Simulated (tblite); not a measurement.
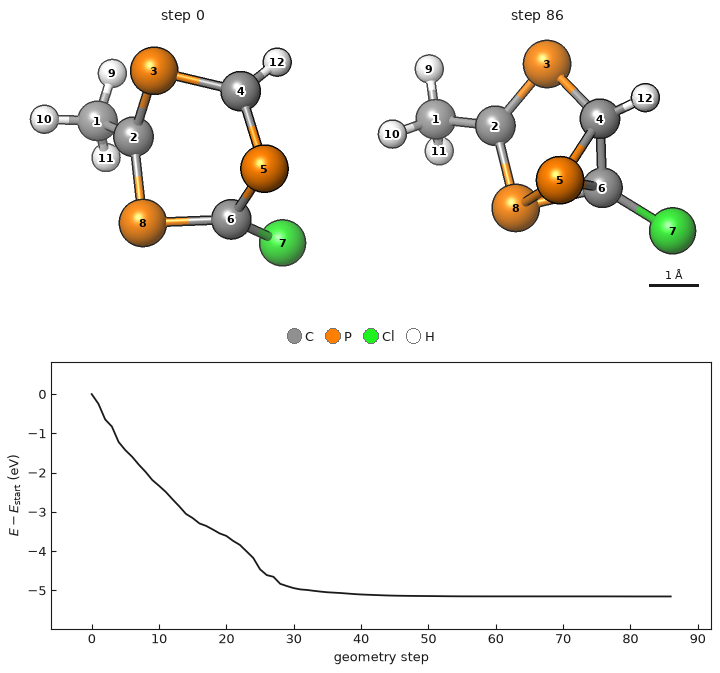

First and last geometry of a relaxation of C₄H₄ClP₃, with the history of the run. The picture is a ball-and-stick view, seen from a free direction.

Level of theory: GFN2-xTB geometry optimisation, gas phase in tblite. 

### What do the curves and the structures tell?

It converged. Over 86 geometry steps the energy falls by 5.152 eV. P3 moves most after the best rigid fit: 1.39 Å. By element the largest moves are P 1.39 Å, Cl 1.03 Å, H 0.99 Å, C 0.76 Å. Near-neighbour distances that change, for instance: C4–C6 2.692 → 1.485 Å, P5–P8 3.166 → 2.206 Å, C4–P8 3.460 → 2.620 Å, P3–C6 3.445 → 2.827 Å. New bonds form: C4–C6 (2.69 → 1.48 Å). Among the angles between lasting bonds that change: C4–P5–C6 94.6° → 46.6°, P5–C6–P8 119.5° → 73.3°, P5–C6–Cl7 118.8° → 130.0°. Among other motions, torsion angles change about C2–P3 by about 55°, C2–P8 by about 35°, C1–C2 by about 30°.
